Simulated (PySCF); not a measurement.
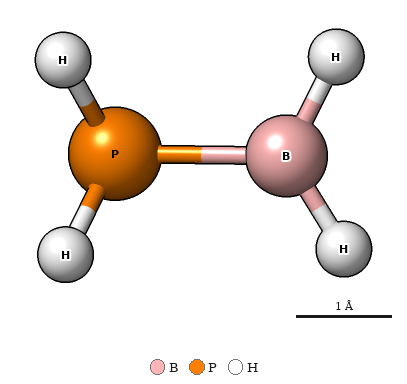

The structure as given in the input (ball-and-stick view, seen on its broad side). Bond lengths as drawn: B–H 1.15 to 1.17 Å, B–P 1.87 Å and H–P 1.37 Å.

## Geometry relaxation, with input and output: BPH$_{4}$

BPH$_{4}$, computed with PBE0-D3(BJ)/def2-SVP geometry optimisation, gas phase (PySCF 2.14.0).

**Input file**
```
{"job": {"xc": "PBE0", "basis": "def2-SVP", "d3": "d3bj", "grid": 1, "shake": 0.01, "kind": "geom"}, "charge": 0, "multiplicity": 1}
B      0.895760     0.024680    -0.003800
P     -0.890870    -0.044440    -0.541300
H      1.371020     1.091390     0.089380
H      1.540770    -0.928330     0.055460
H     -1.504630     0.936610     0.193450
H     -1.387900    -1.109930     0.162150
```

The first line tells a small driver script what to run in PySCF; the rest is the geometry in Å.

Run on 1 CPU thread, shared host.

Launch command:
```bash
OMP_NUM_THREADS=1 python <driver script> task.json out
```

**Log**
```
step   0  E = -368.27344529  max force = 0.023884
step   1  E = -368.27795826  max force = 0.006016
step   2  E = -368.27816210  max force = 0.001562
step   3  E = -368.27818049  max force = 0.000815
step   4  E = -368.27818877  max force = 0.000724
step   5  E = -368.27819210  max force = 0.000225
optimisation converged
```

**Trajectory as extended XYZ (Å, eV, eV/Å), 6 frames, from step=0 to step=5**
```
6
Properties=species:S:1:pos:R:3:forces:R:3 step=0 energy=-10021.23088
B     0.8958    0.0247   -0.0038   -1.2281   0.5949  -0.2933
P    -0.8909   -0.0444   -0.5413    0.8802  -0.0852  -0.9025
H     1.3710    1.0914    0.0894    0.4723   0.7994   0.1261
H     1.5408   -0.9283    0.0555    0.7657  -1.2279   0.0993
H    -1.5046    0.9366    0.1935   -0.4456   1.0219   0.5213
H    -1.3879   -1.1099    0.1621   -0.4444  -1.1031   0.4492
6
Properties=species:S:1:pos:R:3:forces:R:3 step=1 energy=-10021.35369
B     0.9271    0.0803    0.0389    0.2223  -0.1380   0.0466
P    -0.8608   -0.0676   -0.4344   -0.3022   0.0182   0.3093
H     1.4217    1.1789    0.1240   -0.0139  -0.0201  -0.0194
H     1.6274   -0.9102    0.0959   -0.1237   0.1358  -0.0135
H    -1.5036    0.9806    0.2979    0.0934  -0.1929  -0.1682
H    -1.3571   -1.2088    0.2727    0.1240   0.1969  -0.1549
6
Properties=species:S:1:pos:R:3:forces:R:3 step=2 energy=-10021.35923
B     0.9297    0.0792    0.0440    0.0298  -0.0068  -0.0219
P    -0.8636   -0.0628   -0.4260   -0.0025   0.0035   0.0803
H     1.4292    1.1752    0.1202   -0.0031  -0.0014   0.0014
H     1.6203   -0.9103    0.0950   -0.0385   0.0112   0.0023
H    -1.5131    0.9745    0.2937    0.0031  -0.0213  -0.0320
H    -1.3479   -1.2026    0.2680    0.0112   0.0149  -0.0302
6
Properties=species:S:1:pos:R:3:forces:R:3 step=3 energy=-10021.35973
B     0.9311    0.0817    0.0430   -0.0051   0.0090   0.0019
P    -0.8631   -0.0610   -0.4212    0.0419   0.0093   0.0152
H     1.4376    1.1742    0.1200   -0.0118   0.0026  -0.0068
H     1.6130   -0.9117    0.0960   -0.0050  -0.0184  -0.0054
H    -1.5192    0.9735    0.2915   -0.0144   0.0101  -0.0029
H    -1.3448   -1.2035    0.2657   -0.0056  -0.0126  -0.0019
6
Properties=species:S:1:pos:R:3:forces:R:3 step=4 energy=-10021.35996
B     0.9331    0.0812    0.0457   -0.0182   0.0222  -0.0093
P    -0.8602   -0.0584   -0.4164    0.0372  -0.0062  -0.0042
H     1.4394    1.1739    0.1180    0.0017   0.0000   0.0021
H     1.6105   -0.9150    0.0954    0.0065  -0.0165  -0.0006
H    -1.5238    0.9753    0.2895   -0.0111   0.0137   0.0072
H    -1.3443   -1.2039    0.2626   -0.0161  -0.0131   0.0049
6
Properties=species:S:1:pos:R:3:forces:R:3 step=5 energy=-10021.36005
B     0.9345    0.0818    0.0466   -0.0098   0.0032  -0.0023
P    -0.8580   -0.0576   -0.4133    0.0115  -0.0016  -0.0009
H     1.4429    1.1736    0.1180    0.0003  -0.0005   0.0013
H     1.6090   -0.9170    0.0948    0.0060  -0.0040  -0.0007
H    -1.5266    0.9768    0.2878   -0.0024   0.0035   0.0016
H    -1.3472   -1.2044    0.2609   -0.0056  -0.0007   0.0010
```

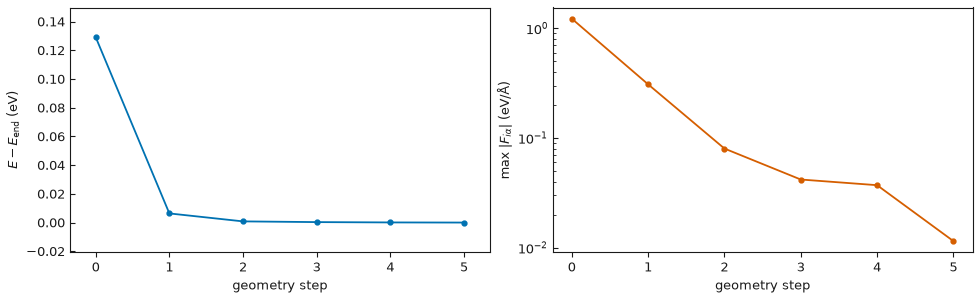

Progress of the relaxation, step by step (steps are counted from 0).

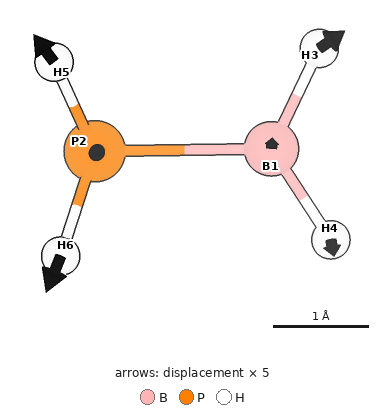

The starting structure with the displacements as black arrows, magnified 5 times (ball-and-stick view, seen at a tilt). The two geometries are laid on each other by the best rigid fit. The largest move after the best rigid fit is that of H6, 0.085 Å. Largest moves by element: H 0.085 Å, P 0.034 Å, B 0.024 Å. Distances before and after: B1–H4 1.152 → 1.206 Å, P2–H5 1.371 → 1.417 Å, B1–H3 1.172 → 1.206 Å, B1–P2 1.867 → 1.856 Å. Among the angles that change: H5–P2–H6 96.8° → 101.1°, P2–B1–H3 116.4° → 119.3°, B1–P2–H6 103.2° → 106.0°. The energy falls by 0.129 eV in 5 geometry steps. Largest force component: 1.2 eV/Å at the start, 0.011 eV/Å at the end. (Atoms are counted from 1 in the order of the input.)

**Results in brief**

- outcome: converged
- total energy: −368.278192 hartree
- dipole moment: 0.94 D
- point group: Cs
- wall time: 3.9 s
- peak memory: 0.28 GiB

Hardware: one thread of Arm Neoverse V1. The machine was shared with other jobs.
